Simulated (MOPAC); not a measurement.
## Geometry relaxation, with input and output: C3H6AlCl

The run: geometry relaxation of C3H6AlCl, SMILES [Cl][AlH][CH]1CC1. Method and program: PM6-D3H4X, closed shell, dispersion D3H4X, in an applied electric field, COSMO solvent dichloromethane (MOPAC 23.2.5).

The run did not end well. The geometry comes from this level: GFN2-xTB.

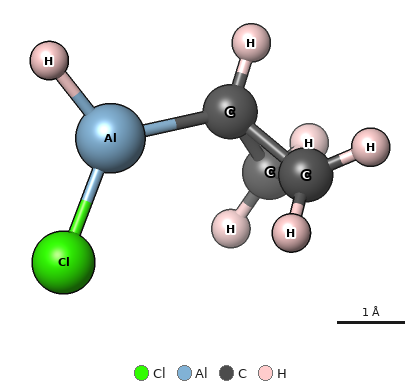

Fig. 1: The input geometry (ball-and-stick view, seen at a tilt). Sticks mark near contacts.

**Input (calc.mop)**
```
PM6-D3H4X MECI CHARGE=0 LBFGS FIELD=(0,-0.2,0.05) CYCLES=200 GNORM=1 C.I.=(3,2) EPS=8.93 THREADS=1 AUX(PRECISION=6)
C3H6AlCl

Cl -2.54648 1  1.74061 1  0.07217 1
Al -0.56434 1  1.74273 1  0.47465 1
C   0.61646 1  0.17542 1  0.19484 1
C   0.04037 1 -1.21778 1  0.39055 1
C   0.35094 1 -0.74741 1 -0.98271 1
H   0.04922 1  3.03738 1  1.02939 1
H   1.67289 1  0.24742 1  0.45685 1
H   0.66914 1 -1.97527 1  0.83570 1
H  -1.00450 1 -1.30820 1  0.66432 1
H   1.19858 1 -1.17464 1 -1.49920 1
H  -0.48228 1 -0.52026 1 -1.63657 1
```

**File mol.xyz**
```
11
C3H6AlCl
Cl    -2.546480     1.740610     0.072170
Al    -0.564340     1.742730     0.474650
C      0.616460     0.175420     0.194840
C      0.040370    -1.217780     0.390550
C      0.350940    -0.747410    -0.982710
H      0.049220     3.037380     1.029390
H      1.672890     0.247420     0.456850
H      0.669140    -1.975270     0.835700
H     -1.004500    -1.308200     0.664320
H      1.198580    -1.174640    -1.499200
H     -0.482280    -0.520260    -1.636570
```

Hardware: 1 thread of Arm Neoverse N1, 54 GiB of memory available, shared host.

Launch command:
```bash
obabel mol.xyz -omop -xk "PM6-D3H4X MECI CHARGE=0 LBFGS FIELD=(0,-0.2,0.05) CYCLES=200 GNORM=1 C.I.=(3,2) EPS=8.93 THREADS=1 AUX(PRECISION=6)" -O calc.mop
mopac calc.mop
```

**The program's output**
```
MOPAC v23.2.5
PM6-D3H4X CALCULATION RESULTS

 *  PM6-D3H4   - CORRECT DISPERSION AND HYDROGEN BOND TERMS USING THE D3H4 METHOD
 *  FIELD      - AN EXTERNAL ELECTRIC FIELD IS TO BE USED
 *
 *
 *
 *                 CHARGE ON SYSTEM = 0
 *
 *
 *
 *  C.I.=(N,M) - 2 DOUBLY FILLED LEVELS USED IN A C.I. INVOLVING 3 M.O.'S
 *  EPS=8.93   - USE COSMO IMPLICIT SOLVATION MODEL
 *  LBFGS      - USE THE LBFGS GEOMETRY OPTIMIZER
 *  THREADS=1  - MULTI-THREADING NOT USED
 *  CYCLES=    - DO A MAXIMUM OF 200 STEPS
 *  GNORM      - EXIT WHEN GRADIENT NORM DROPS BELOW 1.000
 *  AUX        - OUTPUT AUXILIARY INFORMATION
 *  MECI       - M.E.C.I. WORKING TO BE PRINTED
PM6-D3H4X MECI CHARGE=0 LBFGS FIELD=(0,-0.2,0.05) CYCLES=200 GNORM=1 C.I.=(3,2) EPS=8.93 THREADS=1 AUX(PRECISION=6)
 C3H6AlCl

   ATOM   CHEMICAL          X               Y               Z
  NUMBER   SYMBOL      (ANGSTROMS)     (ANGSTROMS)     (ANGSTROMS)

     1      Cl         -2.54648000  *   1.74061000  *   0.07217000  *
     2      Al         -0.56434000  *   1.74273000  *   0.47465000  *
     3       C          0.61646000  *   0.17542000  *   0.19484000  *
     4       C          0.04037000  *  -1.21778000  *   0.39055000  *
     5       C          0.35094000  *  -0.74741000  *  -0.98271000  *
     6       H          0.04922000  *   3.03738000  *   1.02939000  *
     7       H          1.67289000  *   0.24742000  *   0.45685000  *
     8       H          0.66914000  *  -1.97527000  *   0.83570000  *
     9       H         -1.00450000  *  -1.30820000  *   0.66432000  *
    10       H          1.19858000  *  -1.17464000  *  -1.49920000  *
    11       H         -0.48228000  *  -0.52026000  *  -1.63657000  *

          CARTESIAN COORDINATES

    NO.       ATOM           X           Y           Z

     1        Cl         -2.5465      1.7406      0.0722
     2        Al         -0.5643      1.7427      0.4747
     3         C          0.6165      0.1754      0.1948
     4         C          0.0404     -1.2178      0.3906
     5         C          0.3509     -0.7474     -0.9827
     6         H          0.0492      3.0374      1.0294
     7         H          1.6729      0.2474      0.4569
     8         H          0.6691     -1.9753      0.8357
     9         H         -1.0045     -1.3082      0.6643
    10         H          1.1986     -1.1746     -1.4992
    11         H         -0.4823     -0.5203     -1.6366

           Empirical Formula: C3 H6 Cl Al  =    11 atoms

      MOLECULAR POINT GROUP   :   Cs

      RHF CALCULATION, NO. OF DOUBLY OCCUPIED LEVELS = 14

          Geometry optimization using L-BFGS

          THE ELECTRIC FIELD IS   0.00000  -0.20000   0.05000 VOLTS/ANGSTROM

 CYCLE:     1 TIME:   0.070 TIME LEFT:  2.00D  GRAD.:    99.154 HEAT: -7.602321
 CYCLE:     2 TIME:   0.070 TIME LEFT:  2.00D  GRAD.:    97.910 HEAT: -7.705273

          DEGENERATE ENERGY LEVELS DETECTED IN MECI
          SOME OF THESE LEVELS WOULD BE TREATED BY MECI,
          WHILE OTHERS WOULD NOT.  THIS WOULD RESULT IN
          NON-REPRODUCIBLE ELECTRONIC ENERGIES.

  EIGENVALUES OF ACTIVE SPACE
  -11.2962  -10.4654    1.1588

  EIGENVALUES BELOW ACTIVE SPACE
  -14.5312  -12.6216  -12.4031  -11.7856  -11.5655  -11.3109

  EIGENVALUES ABOVE ACTIVE SPACE
    2.1071    2.8319    4.2500    4.5084    4.7413

          JOB STOPPED. TO CONTINUE, SPECIFY "GEO-OK".

 *                                                                            *
 *     Error and normal termination messages reported in this calculation     *
 *                                                                            *
 * JOB STOPPED. TO CONTINUE, SPECIFY "GEO-OK".                                *
 * JOB ENDED NORMALLY                                                         *
 *                                                                            *

 TOTAL JOB TIME:             0.16 SECONDS

 == MOPAC DONE ==
```

**Trajectory as extended XYZ (Å, eV, eV/Å), 2 frames, from step=0 to step=1**
```
11
Properties=species:S:1:pos:R:3:forces:R:3 step=0 energy=-0.32967
Cl   -2.5465    1.7406    0.0722   -1.8502  -0.3047  -0.4283
Al   -0.5643    1.7427    0.4747    2.9953  -1.2941   0.0783
C     0.6165    0.1754    0.1948   -0.5910   0.0387  -0.0615
C     0.0404   -1.2178    0.3906   -0.4546   0.1083   0.8427
C     0.3509   -0.7474   -0.9827   -0.1022   0.6744  -0.6217
H     0.0492    3.0374    1.0294    0.1805   0.4791   0.2042
H     1.6729    0.2474    0.4568   -0.0520   0.8081   0.2540
H     0.6691   -1.9753    0.8357    0.2257  -0.2867   0.2622
H    -1.0045   -1.3082    0.6643   -0.4150  -0.1725   0.2146
H     1.1986   -1.1746   -1.4992    0.3645  -0.1043  -0.2941
H    -0.4823   -0.5203   -1.6366   -0.3010   0.0536  -0.4503
11
Properties=species:S:1:pos:R:3:forces:R:3 step=1 energy=-0.33413
Cl   -2.5469    1.7405    0.0721   -1.8187  -0.3043  -0.4217
Al   -0.5636    1.7424    0.4747    2.9560  -1.2812   0.0747
C     0.6163    0.1754    0.1948   -0.5800   0.0288  -0.0628
C     0.0403   -1.2178    0.3907   -0.4493   0.1107   0.8313
C     0.3509   -0.7473   -0.9829   -0.1021   0.6689  -0.6108
H     0.0493    3.0375    1.0294    0.1787   0.4767   0.2029
H     1.6729    0.2476    0.4569   -0.0540   0.8060   0.2529
H     0.6692   -1.9753    0.8358    0.2238  -0.2841   0.2610
H    -1.0046   -1.3082    0.6644   -0.4152  -0.1725   0.2148
H     1.1987   -1.1747   -1.4993    0.3615  -0.1025  -0.2922
H    -0.4823   -0.5202   -1.6367   -0.3007   0.0535  -0.4501
```

**Outcome**

```csv
quantity,value
outcome,not converged
basis functions,36
peak memory,0.078 GiB
```

**Diagnosis**

Settings chosen away from the usual ones: ci; field. The run did not converge. Its last values are not results. Notes on the run: JOB STOPPED. TO CONTINUE, SPECIFY "GEO-OK".
